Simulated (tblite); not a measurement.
## C7H11 (charge +1): molecular dynamics

System: C7H11, charge +1.
Method: GFN2-xTB Langevin dynamics, gas phase (tblite 0.8.0).

It belongs to a series of runs on one base structure; here: H on C replaced by allyl.

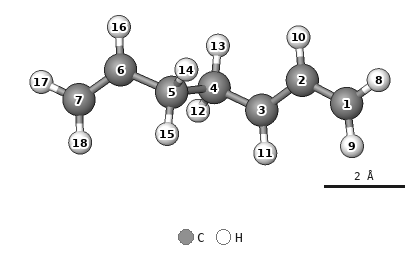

*The structure as given in the input (ball-and-stick view, seen at a tilt; atoms are numbered from 1 in the order of the input).*

Bond lengths as drawn: C–C 1.33 to 1.60 Å and C–H 1.08 to 1.09 Å.

**Key numbers**

- outcome: finished
- mean temperature over the second half: 235 K
- trajectory: 41 frames kept, 1000 fs
- hardware: 1 CPU thread, shared host
- wall time: 38 s
- peak memory: 0.19 GiB

**The input**
```
{"job": {"kind": "md", "xc": "GFN2-xTB", "basis": "xTB", "temperature": 200, "steps": 2000, "every": 50}, "charge": 1, "multiplicity": 1}
C      3.441358     0.521350    -0.586801
C      2.179064     0.137474    -0.901521
C      1.305432    -0.388374     0.058886
C     -0.037974    -0.808327    -0.222697
C     -0.926897     0.466420     0.151168
C     -2.347629     0.112580    -0.106305
C     -3.221116    -0.138609     0.861363
H      4.125374     0.878589    -1.340239
H      3.815908     0.462983     0.424435
H      1.839372     0.193200    -1.928476
H      1.641900    -0.407439     1.090577
H     -0.376186    -1.614769     0.426097
H     -0.213631    -1.040800    -1.272190
H     -0.615422     1.296967    -0.480882
H     -0.769987     0.719231     1.198955
H     -2.643121     0.074502    -1.145393
H     -4.263538    -0.301773     0.645362
H     -2.941666    -0.156887     1.902675
```

The first line tells a small driver script what to run in tblite; the rest is the geometry in Å.

Launch command:
```bash
OMP_NUM_THREADS=1 python <driver script> task.json out
```

**Output**
```
t/fs     T/K      E/eV
    0.0   169.6   -545.53568
   25.0    90.4   -545.30259
   50.0   113.9   -545.33328
   75.0   129.9   -545.27781
  100.0   162.9   -545.22125
  125.0   175.2   -545.15203
  150.0   183.5   -545.19524
  175.0   175.9   -545.15318
  200.0   225.0   -545.08613
  225.0   192.0   -544.96052
  250.0   223.3   -544.94219
  275.0   216.2   -544.99414
  300.0   272.2   -545.05663
  325.0   259.5   -545.00104
  350.0   291.8   -545.12844
  375.0   267.1   -545.11550
  400.0   280.4   -545.05293
  425.0   221.0   -545.17386
  450.0   194.8   -545.11884
  475.0   260.2   -545.27464
  500.0   168.4   -545.08515
  525.0   159.8   -545.08013
  550.0   186.3   -545.23066
  575.0   206.5   -545.18272
  600.0   171.3   -545.11961
  625.0   185.7   -545.12787
  650.0   177.5   -545.01469
  675.0   269.2   -545.04410
  700.0   281.7   -544.98758
  725.0   303.9   -544.97524
  750.0   261.4   -545.00187
  775.0   256.7   -544.94168
  800.0   308.1   -544.81121
  825.0   278.9   -544.82929
  850.0   268.8   -544.85736
  875.0   270.9   -544.87715
  900.0   249.6   -544.86318
  925.0   225.2   -544.81735
  950.0   223.0   -544.85185
  975.0   250.0   -544.83819
 1000.0   236.7   -545.01360
```

**Trajectory as extended XYZ (Å, eV, eV/Å), 12 of the 41 frames kept, from step=0 to step=40**
```
18
Properties=species:S:1:pos:R:3:forces:R:3 step=0 time_fs=0.0 energy=-545.53568 temperature=169.6
C     3.4414    0.5214   -0.5868    0.0018  -0.0088  -0.0034
C     2.1791    0.1375   -0.9015   -0.0043   0.0074   0.0011
C     1.3054   -0.3884    0.0589    0.0011  -0.0065  -0.0001
C    -0.0380   -0.8083   -0.2227   -0.0005  -0.0001   0.0022
C    -0.9269    0.4664    0.1512   -0.0042  -0.0006   0.0013
C    -2.3476    0.1126   -0.1063   -0.0028   0.0016  -0.0016
C    -3.2211   -0.1386    0.8614    0.0060  -0.0076  -0.0011
H     4.1254    0.8786   -1.3402    0.0046   0.0034   0.0008
H     3.8159    0.4630    0.4244   -0.0003   0.0049   0.0001
H     1.8394    0.1932   -1.9285    0.0003   0.0026  -0.0011
H     1.6419   -0.4074    1.0906   -0.0046  -0.0048  -0.0004
H    -0.3762   -1.6148    0.4261   -0.0001  -0.0006  -0.0020
H    -0.2136   -1.0408   -1.2722   -0.0025   0.0030   0.0045
H    -0.6154    1.2970   -0.4809    0.0001  -0.0050   0.0008
H    -0.7700    0.7192    1.1990   -0.0031   0.0031  -0.0001
H    -2.6431    0.0745   -1.1454    0.0025  -0.0010  -0.0006
H    -4.2635   -0.3018    0.6454    0.0053   0.0016   0.0016
H    -2.9417   -0.1569    1.9027    0.0007   0.0076  -0.0018
18
Properties=species:S:1:pos:R:3:forces:R:3 step=4 time_fs=100.0 energy=-545.22125 temperature=162.9
C     3.4582    0.4371   -0.2986   -0.1282  -0.2199  -0.6885
C     2.2479    0.1111   -0.7967    0.4799  -0.0515   0.4033
C     1.3232   -0.3276    0.1500    0.2887   0.2071   0.4799
C     0.0175   -0.7366   -0.1774   -1.1332  -1.2974   0.6663
C    -0.9561    0.4691    0.1912   -0.3073  -0.0161   0.3580
C    -2.3110    0.1129   -0.2941   -0.4560  -0.2850   0.8123
C    -3.3778   -0.1267    0.4785    0.0401  -0.2996   0.0756
H     4.2420    0.6836   -0.9460    1.0454   0.4412  -0.6795
H     3.6788    0.3351    0.7182    0.2712   0.1043   1.2362
H     2.1290    0.1131   -1.8739   -0.5241   0.0091   0.2278
H     1.5917   -0.3041    1.2379   -0.1209   0.1209  -1.0679
H    -0.2546   -1.5660    0.5332   -0.1820   0.5350  -0.7565
H    -0.1507   -1.0120   -1.2256    0.1132   0.0956   0.2728
H    -0.6204    1.3296   -0.3731    0.2231   0.2792   0.1071
H    -0.9436    0.6469    1.2829    0.0358   0.0164  -0.5855
H    -2.4079    0.0276   -1.3600   -0.0277   0.0082  -0.2503
H    -4.3045   -0.3975   -0.0230    0.1250   0.2660   0.3069
H    -3.4148   -0.1204    1.5829    0.2570   0.0865  -0.9180
18
Properties=species:S:1:pos:R:3:forces:R:3 step=7 time_fs=175.0 energy=-545.15318 temperature=175.9
C     3.4657    0.5098   -0.0861   -1.4882  -1.0054  -1.6366
C     2.2967    0.0250   -0.6245   -0.2484   0.2119   0.7603
C     1.2710   -0.4595    0.2388    1.1643   0.7975   0.5737
C    -0.0366   -0.9063   -0.1178   -0.5532   0.3753  -0.1458
C    -0.9229    0.4437    0.0643    0.5254   0.2522  -1.0455
C    -2.2758    0.2394   -0.4816   -0.9388   0.0847   0.3410
C    -3.3626    0.0341    0.2660   -0.3979  -0.3288   0.2852
H     4.2155    0.9245   -0.7145    0.4175   0.2842  -0.1627
H     3.6647    0.2466    0.9033    0.4618   0.1767   1.3591
H     2.0845    0.0618   -1.6842    0.1251   0.0457  -0.0416
H     1.5048   -0.2277    1.3284   -0.5522  -0.6460  -1.1924
H    -0.4291   -1.5883    0.6255   -0.1709  -0.2517   0.0124
H    -0.2520   -1.2435   -1.1506    0.6021   0.0853   0.5397
H    -0.4205    1.2187   -0.5680   -0.3323  -0.3775   0.8304
H    -1.0183    0.6976    1.1026    0.3959   0.2230   0.4092
H    -2.4235    0.4275   -1.5271    0.1439  -0.1493  -0.3667
H    -4.3665    0.0478   -0.1650    0.4904   0.0378   0.0104
H    -3.3850   -0.1859    1.3400    0.3556   0.1843  -0.5301
18
Properties=species:S:1:pos:R:3:forces:R:3 step=11 time_fs=275.0 energy=-544.99414 temperature=216.2
C     3.4992    0.2405   -0.0954   -0.0860   0.0646  -0.5389
C     2.1897    0.0736   -0.4071    0.4465   0.6835  -0.7219
C     1.2412   -0.4805    0.4131    0.2121  -1.4318   2.3799
C    -0.0666   -0.8900   -0.0843    1.1504   0.8799  -0.4253
C    -0.8609    0.4936   -0.0662   -0.6344   0.0230  -0.8399
C    -2.2703    0.2305   -0.6211    0.9831   0.5252   0.2910
C    -3.3525    0.2314    0.1590    0.5800   0.0121  -2.1050
H     4.2525    0.5913   -0.8029   -0.4112  -0.0877   0.2408
H     3.8308   -0.0701    0.8648    0.3840  -0.1023   0.5757
H     1.7829    0.3398   -1.3540    0.2757   0.3042  -0.9607
H     1.6451   -0.6864    1.4742   -1.2050   0.2516  -1.3071
H    -0.5607   -1.6186    0.5268   -0.2841  -0.2315   0.2090
H     0.0771   -1.2243   -1.1361   -0.5349   0.1956   0.5373
H    -0.3759    1.2460   -0.7350   -0.2113  -0.6450   0.5440
H    -0.9016    0.8842    0.9412    0.0048  -0.0080   0.2326
H    -2.1693    0.1862   -1.7174   -0.8607  -0.3421   0.6694
H    -4.3562    0.2098   -0.1972   -0.3495  -0.1338  -0.6921
H    -3.3579    0.3631    1.1810    0.5406   0.0426   1.9112
18
Properties=species:S:1:pos:R:3:forces:R:3 step=15 time_fs=375.0 energy=-545.11550 temperature=267.1
C     3.5298   -0.0868    0.1818    1.2617   0.1588   2.0338
C     2.3135   -0.1238   -0.3747   -0.0460  -0.0028   0.0898
C     1.1648   -0.5305    0.2981   -1.1635  -0.0653   0.1125
C    -0.1265   -0.7717   -0.3527    0.7325   0.1266   0.1357
C    -0.8606    0.5721    0.0225   -0.1615   0.4662  -0.8132
C    -2.2488    0.4162   -0.6084    0.2654   0.3445  -0.3551
C    -3.3765    0.4030    0.1032    0.8494   0.7945  -0.3581
H     4.4533    0.0640   -0.3726   -0.3708  -0.0021   0.0351
H     3.6649   -0.1874    1.2831   -0.0804  -0.1255  -0.9060
H     2.3378    0.0895   -1.4079   -0.6574  -0.1002  -1.1458
H     1.1137   -0.5584    1.4105    0.4112  -0.1451  -0.8702
H    -0.6474   -1.5966    0.0876   -0.4046  -0.3890   0.5409
H    -0.1881   -0.9218   -1.4378    0.6028   0.2708   0.2275
H    -0.2535    1.3942   -0.4423   -0.8560  -0.5117   0.1566
H    -0.8667    0.7681    1.1018   -0.3490  -0.2461  -0.2812
H    -2.2631    0.3310   -1.7178    0.0951   0.0327   0.9880
H    -4.3574    0.5381   -0.3123    0.0016  -0.3668  -0.2541
H    -3.3084    0.5627    1.1525   -0.1303  -0.2396   0.6638
18
Properties=species:S:1:pos:R:3:forces:R:3 step=18 time_fs=450.0 energy=-545.11884 temperature=194.8
C     3.5669   -0.4189    0.4797   -0.3201  -0.2905   0.7280
C     2.4579   -0.3087   -0.3029    0.0264   0.7123  -0.2429
C     1.1665   -0.7360    0.0743    0.5916   0.3732  -0.3289
C    -0.0920   -0.4805   -0.5838    0.3376  -0.0621  -1.2867
C    -0.9558    0.6713    0.1026    0.0496   0.3773  -1.1880
C    -2.3032    0.7272   -0.5728   -0.0985  -0.5471   0.0558
C    -3.4409    0.4397    0.0770    0.7080   1.0112  -1.6673
H     4.5352   -0.0321    0.1669   -0.3395  -0.1960   0.1137
H     3.4790   -0.8465    1.4867    0.2588   0.0867  -0.4712
H     2.6448    0.2610   -1.2110   -0.5485  -0.2686  -0.1826
H     1.1431   -1.3143    0.9740   -0.1433  -0.2367   0.5632
H    -0.6883   -1.3901   -0.5807   -0.2482  -0.1127   0.4775
H     0.0249   -0.2371   -1.6590    0.1822   0.2729   0.4921
H    -0.4548    1.6400   -0.1747   -0.1826  -0.8783   0.6968
H    -0.9700    0.4368    1.1683   -0.2609   0.4626  -0.1408
H    -2.3042    0.9213   -1.6444    0.1212   0.1167   0.3004
H    -4.4366    0.5958   -0.3077    0.2272  -0.1811  -0.0810
H    -3.2932    0.2481    1.0739   -0.3611  -0.6399   2.1620
18
Properties=species:S:1:pos:R:3:forces:R:3 step=22 time_fs=550.0 energy=-545.23066 temperature=186.3
C     3.2880   -0.5362    0.8583    0.2931   0.0929   0.6367
C     2.3863   -0.1951   -0.0973   -0.1763   0.1544   0.4577
C     1.1311   -0.8032   -0.1540   -0.8837  -0.8022  -0.0113
C     0.0101   -0.3584   -0.9631   -0.1872  -0.6709   0.2849
C    -0.8990    0.5004    0.1367    1.6352   0.0155  -0.9972
C    -2.1555    0.8159   -0.5172   -0.7567   0.0354   0.2354
C    -3.3348    0.4754   -0.0268   -0.0538  -0.3445   0.8539
H     4.1956    0.0557    0.9861   -0.1788  -0.3447  -0.1456
H     3.1316   -1.3236    1.6159    0.0014   0.4188  -0.6813
H     2.5780    0.6441   -0.7463    0.1451   0.0179  -0.1984
H     0.9629   -1.6400    0.5591    0.0146   0.5548  -0.5400
H    -0.6527   -1.1976   -1.3363    0.7068   0.8348   0.6173
H     0.3196    0.2591   -1.8216   -0.2841   0.0103   0.5207
H    -0.2748    1.4084    0.3100   -0.5658  -0.6235   0.1517
H    -1.0720   -0.0970    1.0236    0.2325   0.0507   0.1639
H    -2.1628    1.3820   -1.3923    0.4122   0.8102  -1.3062
H    -4.2911    0.7904   -0.3771   -0.1200   0.1594  -0.3968
H    -3.3539   -0.0851    0.8835   -0.2344  -0.3694   0.3544
18
Properties=species:S:1:pos:R:3:forces:R:3 step=25 time_fs=625.0 energy=-545.12787 temperature=185.7
C     3.2377   -0.3930    0.7904    0.9810   0.5151   0.2042
C     2.1907   -0.0177    0.0333   -0.1854   0.7519  -0.1312
C     1.1480   -0.8711   -0.3419   -0.3971   0.6058  -0.2285
C    -0.0605   -0.4642   -1.0143    1.7354   1.8965   1.0296
C    -0.8123    0.3762    0.2217    0.9770  -0.5707  -0.4953
C    -2.0441    0.8214   -0.4163   -0.7507   1.2202  -0.2809
C    -3.2589    0.4369   -0.0433    0.1913  -0.7241   1.0900
H     4.0396    0.3266    1.0658   -0.7431  -0.6726  -0.2236
H     3.3613   -1.4083    1.1110    0.0685  -0.2251   0.1518
H     2.1273    1.0197   -0.2744    0.0150   0.0325  -0.1060
H     1.2231   -1.8648   -0.0018    0.0226  -1.1493   0.3677
H    -0.5945   -1.3170   -1.3772   -0.6494   0.1648  -0.2834
H     0.1816    0.4054   -1.6893   -0.6097  -1.1332   0.1150
H    -0.1674    1.2029    0.5703   -0.2299  -0.2508  -0.5941
H    -0.9547   -0.2488    1.0906   -0.2985  -0.4639   0.0402
H    -1.9384    1.6268   -1.1691   -0.0297  -0.6209   0.4172
H    -4.1524    0.9293   -0.3122   -0.5306   0.4241  -0.6748
H    -3.4581   -0.3295    0.7170    0.4333   0.1996  -0.3978
18
Properties=species:S:1:pos:R:3:forces:R:3 step=29 time_fs=725.0 energy=-544.97524 temperature=303.9
C     3.3786   -0.5319    0.4333   -0.6121  -1.6290   0.1972
C     2.3058    0.0368   -0.1675   -0.7949  -2.2607   0.7030
C     1.1096   -0.7368   -0.3390    1.7294   2.3118  -0.5250
C    -0.0987   -0.2406   -0.8989   -0.5488  -1.4689  -1.8369
C    -0.8211    0.2345    0.3294   -1.5360   1.0439   2.3820
C    -2.1314    0.8818   -0.1376   -0.2215  -1.8477   1.2669
C    -3.3246    0.3132    0.0361    0.4584  -0.5017   0.1108
H     4.3401   -0.0764    0.4110    0.3937   0.1960   0.2359
H     3.2769   -1.5650    0.8798    0.3376   1.2882  -0.4622
H     2.3994    0.9906   -0.5399   -0.0913   1.9296  -0.7884
H     1.2503   -1.7254   -0.0690   -0.3093  -1.8024   0.7041
H    -0.7540   -1.0849   -1.2712    0.7420   0.8549  -0.1090
H    -0.0233    0.5685   -1.6274    0.1839  -0.0802   0.0705
H    -0.2799    1.0317    0.9229   -0.3011  -0.9873  -0.5862
H    -1.0666   -0.6448    0.9717    0.2671   0.7386  -0.1772
H    -1.9895    1.8631   -0.4505   -0.0428   1.3019  -0.7883
H    -4.2352    0.8406   -0.2073    0.1061  -0.0025   0.0669
H    -3.4679   -0.7120    0.4423    0.2394   0.9155  -0.4641
18
Properties=species:S:1:pos:R:3:forces:R:3 step=33 time_fs=825.0 energy=-544.82929 temperature=278.9
C     3.2698   -0.6566    0.4234    0.8406   0.2553   0.1247
C     2.2646    0.0341   -0.1932    0.1422  -1.3922   0.1402
C     1.0292   -0.5769   -0.5527   -0.0015   1.7925  -0.5530
C    -0.1419    0.0911   -1.1035   -0.2304  -1.1948   1.0879
C    -0.7389    0.3243    0.4522    1.4238   0.2599   0.5577
C    -2.1390    0.7734    0.3015   -1.2859  -1.4926  -1.2297
C    -3.1610   -0.0555   -0.0795    0.4118   3.0797   1.3751
H     4.2414   -0.2166    0.7501   -1.0144   0.1361  -0.5653
H     3.3273   -1.7187    0.6297   -0.7287   0.0299  -0.0510
H     2.4710    1.0248   -0.5021   -0.0863   0.9114  -0.0303
H     0.8842   -1.5534   -0.2188   -0.0667  -1.5760   0.2418
H    -0.8706   -0.5708   -1.7059    1.1673   1.0812   1.0931
H     0.0281    1.0653   -1.5322   -0.0507   0.0763  -0.2298
H    -0.1093    1.1290    0.9932   -0.8656  -1.1769  -0.9939
H    -0.6596   -0.6071    1.0643   -0.1967   0.5911  -0.5791
H    -2.2386    1.8443    0.3492   -0.3561   0.0385   0.0416
H    -4.1658    0.4356   -0.0571    0.9198  -0.9040  -0.2628
H    -3.0618   -1.1003   -0.2040   -0.0226  -0.5154  -0.1671
18
Properties=species:S:1:pos:R:3:forces:R:3 step=36 time_fs=900.0 energy=-544.86318 temperature=249.6
C     3.4659   -0.6703    0.2479   -0.2685  -0.8287   0.2863
C     2.2991    0.0021    0.0312   -0.6152  -1.4968  -0.0383
C     1.0718   -0.5349   -0.5204    0.6999   0.3915  -0.2470
C    -0.0442    0.3313   -0.8572    0.1830   0.6507   0.1573
C    -0.8715    0.3916    0.5494   -0.9622  -1.2146  -1.4046
C    -2.2931    0.6384    0.1048    0.4750   0.0749   0.5088
C    -3.2048   -0.2349   -0.2918   -1.1524   1.2277   0.6304
H     4.3773   -0.3352    0.7142   -0.2184   1.0942  -0.0137
H     3.6687   -1.7236    0.0927   -0.7865  -0.1524  -0.5874
H     2.2441    1.0136    0.3564    0.0324   0.7480  -0.0977
H     0.9130   -1.6103   -0.7397    0.4647   0.6736   0.3758
H    -0.7300   -0.0220   -1.6376    0.3334  -0.3819   0.3744
H     0.2262    1.3733   -1.1671   -0.0335  -0.7162   0.6588
H    -0.4796    1.1161    1.2107    0.3746   0.9435   0.3055
H    -0.8973   -0.5525    1.0976    0.4122  -0.2317  -0.3089
H    -2.6156    1.6545    0.1622    0.1482   0.6370  -0.0504
H    -4.2218    0.2109   -0.3472    0.7057  -0.7785  -0.3269
H    -3.1140   -1.2824   -0.3835    0.2077  -0.6403  -0.2224
18
Properties=species:S:1:pos:R:3:forces:R:3 step=40 time_fs=1000.0 energy=-545.01360 temperature=236.7
C     3.3193   -0.9466    0.1114    0.4376   0.7774   1.9008
C     2.2807   -0.0647    0.2676    0.8733  -0.8743  -0.9022
C     1.1992   -0.1003   -0.6286    0.0355  -0.8193   0.6828
C     0.1386    0.8089   -0.5837   -1.0735   1.3068   0.7654
C    -0.9371    0.0666    0.3857   -0.7665   0.9136  -1.4060
C    -2.3280    0.5305    0.0106    1.4028   1.1475   0.2093
C    -3.2468   -0.3300   -0.3085   -0.8032  -1.9673   0.5448
H     4.1864   -0.9226    0.8254   -0.8853   0.1180  -0.8319
H     3.3651   -1.7345   -0.5949   -0.1796  -0.3270  -0.5994
H     2.3498    0.7236    0.9989   -0.0331   0.1214   0.0146
H     0.9343   -0.9981   -1.1578    0.6357  -0.3976  -0.4412
H    -0.4105    1.0329   -1.4604   -0.3692  -0.4514  -1.2900
H     0.3886    1.7929   -0.2168    0.1973   0.2390   0.7351
H    -0.7364    0.4197    1.3530    0.5074   0.1881   1.3498
H    -0.8756   -1.0113    0.3080    0.0467  -0.1010   0.0540
H    -2.5830    1.5966    0.0094    0.5681  -0.3702  -0.0029
H    -4.2731   -0.1159   -0.4112   -0.7777   0.5395  -0.3329
H    -3.0786   -1.3928   -0.1837    0.1838  -0.0433  -0.4499
```

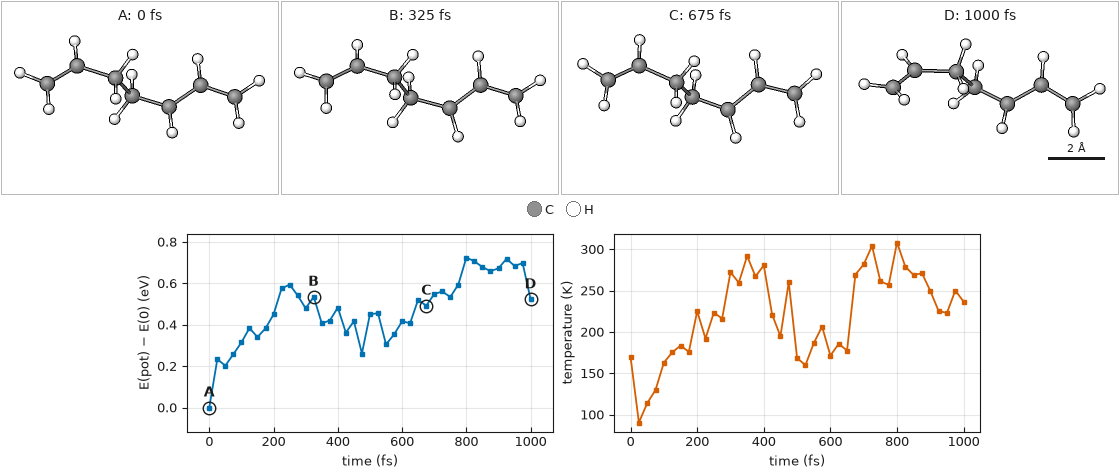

*Frames of the molecular dynamics (ball-and-stick, seen at a tilt) above the curves, on which the letters mark them.*

The trajectory kept here has 41 frames over 1000 fs. The temperature starts at 170 K, ranges from 90 to 308 K and averages 235 K over the second half. The potential energy ends 0.522 eV above its first value. After an unweighted best fit of the last frame on the first, the root-mean-square displacement is 0.49 Å, and H18 has moved furthest (0.85 Å).
